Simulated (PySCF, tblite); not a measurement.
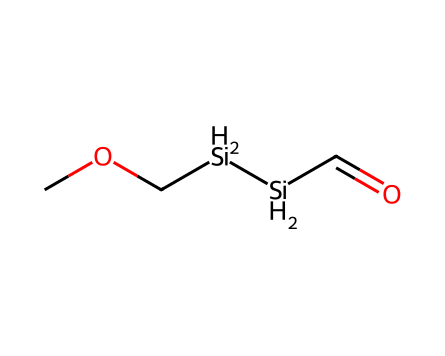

2D structure.

> Give its SMILES.

COC[SiH2][SiH2]C=O

> What is the molecular formula?

C3H10O2Si2.

> An optimisation with GFN2-xTB gave a structure of which point group?

C1. Other conformers may differ.

The parts below concern this one geometry. Atoms keep their numbers from picture to picture. The geometry was computed by an optimisation with GFN2-xTB. A GFN2-xTB frequency run at this geometry shows a minimum.

### Shape

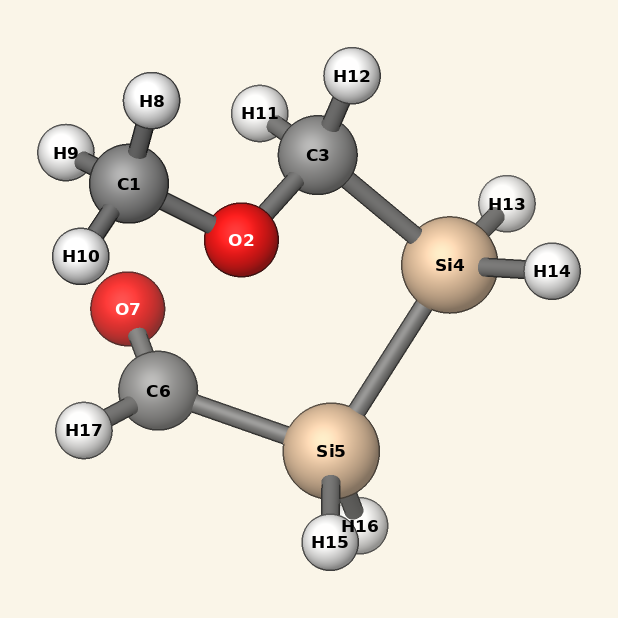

Numbered structure. A GFN2-xTB frequency run at this geometry shows a minimum.

Give these bond angles: C1–O2–C3, O2–C1–H9, O2–C3–Si4, C3–Si4–Si5, Si4–C3–H11, Si4–C3–H12, Si4–Si5–H15, Si5–Si4–H13, Si5–C6–O7, Si5–C6–H17, C6–Si5–H15, O7–C6–H17.

| angle | degrees |
| --- | --- |
| C1–O2–C3 | 113.8 |
| O2–C1–H9 | 110.9 |
| O2–C3–Si4 | 102.9 |
| C3–Si4–Si5 | 99.0 |
| Si4–C3–H11 | 112.0 |
| Si4–C3–H12 | 114.6 |
| Si4–Si5–H15 | 117.5 |
| Si5–Si4–H13 | 119.5 |
| Si5–C6–O7 | 122.7 |
| Si5–C6–H17 | 118.4 |
| C6–Si5–H15 | 106.0 |
| O7–C6–H17 | 118.9 |

### Quadrupole coupling

A GFN2-xTB frequency run at this geometry shows a minimum. Electric field gradients from the ground-state density, PBE0/pcSseg-1 (PySCF 2.14.0), non-relativistic apart from any core potentials.

Give the largest field-gradient component, the quadrupole coupling constant and the asymmetry for 17O at O2 (Q = −25.6 mb), 17O at O7 (Q = −25.6 mb), 2H at H8 (Q = 2.86 mb), 2H at H9 (Q = 2.86 mb).

| atom | V_zz (a.u.) | e²qQ/h (MHz) | η |
| --- | --- | --- | --- |
| O2 | −1.967 | 11.83 | 0.99 |
| O7 | −2.068 | 12.44 | 0.57 |
| H8 | 0.292 | 0.196 | 0.08 |
| H9 | 0.287 | 0.193 | 0.08 |

### Electronic properties

A GFN2-xTB frequency run at this geometry shows a minimum. Properties computed with CAM-B3LYP/def2-SVPD, gas phase (PySCF 2.14.0). Excitations: vertical, linear response.

Predict the main results.

- dipole moment: 1.95 D
- HOMO energy (Kohn–Sham orbital): −8.19 eV
- LUMO energy (Kohn–Sham orbital): −0.04 eV
- HOMO–LUMO gap: 8.15 eV
- mean static polarisability: 99.8 bohr³
- lowest vertical singlet excitation: 3.46 eV
- its oscillator strength: 0.002
- brightest of the 8 lowest singlets: 6.73 eV
- its oscillator strength: 0.09

### Charges

The questions are on IAO charges. A GFN2-xTB frequency run at this geometry shows a minimum. Properties computed with PBE0/pcSseg-1, gas phase (PySCF 2.14.0).

> Which atom carries the highest charge (most positive or least negative)?

Si4 (0.47 e).

> And the lowest?

O7 (−0.39 e).

List the IAO charges.

```json
{"atom": "C1", "value (e)": "−0.20"}
{"atom": "O2", "value (e)": "−0.38"}
{"atom": "C3", "value (e)": "−0.32"}
{"atom": "Si4", "value (e)": "0.47"}
{"atom": "Si5", "value (e)": "0.41"}
{"atom": "C6", "value (e)": "0.04"}
{"atom": "O7", "value (e)": "−0.39"}
{"atom": "H8", "value (e)": "0.13"}
{"atom": "H9", "value (e)": "0.13"}
{"atom": "H10", "value (e)": "0.16"}
{"atom": "H11", "value (e)": "0.14"}
{"atom": "H12", "value (e)": "0.14"}
{"atom": "H13", "value (e)": "−0.10"}
{"atom": "H14", "value (e)": "−0.10"}
{"atom": "H15", "value (e)": "−0.10"}
{"atom": "H16", "value (e)": "−0.10"}
{"atom": "H17", "value (e)": "0.09"}
```

### Bond orders

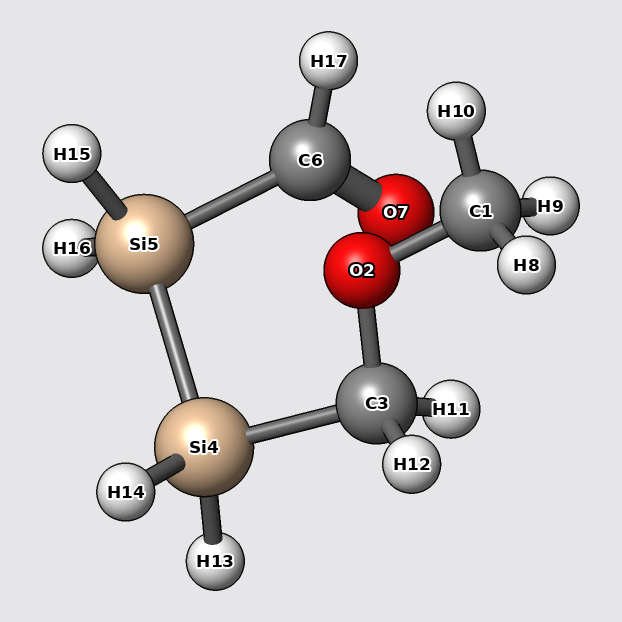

The thickness of each stick grows with its Mayer bond order. A GFN2-xTB frequency run at this geometry shows a minimum. Computed with PBE0/pcSseg-1 (PySCF 2.14.0).

> Which bond between heavy atoms has the highest Mayer bond order?

C6–O7, 1.91, at a length of 1.208 Å.

List the Mayer bond orders of C1–O2, O2–C3, C3–Si4, Si4–Si5, Si5–C6, C6–O7 (bonds between heavy atoms, one of each equivalent set).

| bond | Mayer order | length (Å) |
| --- | --- | --- |
| C1–O2 | 0.91 | 1.404 |
| O2–C3 | 0.88 | 1.421 |
| C3–Si4 | 0.88 | 1.913 |
| Si4–Si5 | 0.91 | 2.315 |
| Si5–C6 | 0.82 | 1.920 |
| C6–O7 | 1.91 | 1.208 |

The geometry is semi-empirical. Around Si such bond lengths and angles can be off by a tenth of an ångström or more and by several degrees, and values that hang on the shape move with them.

Wall time of the runs with 17 atoms in the input: PBE0/pcSseg-1 NMR shielding in PySCF, 45 s; TDDFT CAM-B3LYP/def2-SVPD in PySCF, 97 s. They ran on one thread of Arm Neoverse N1. This isn't a like-for-like benchmark. The hosts were shared with other jobs, which can slow a run.
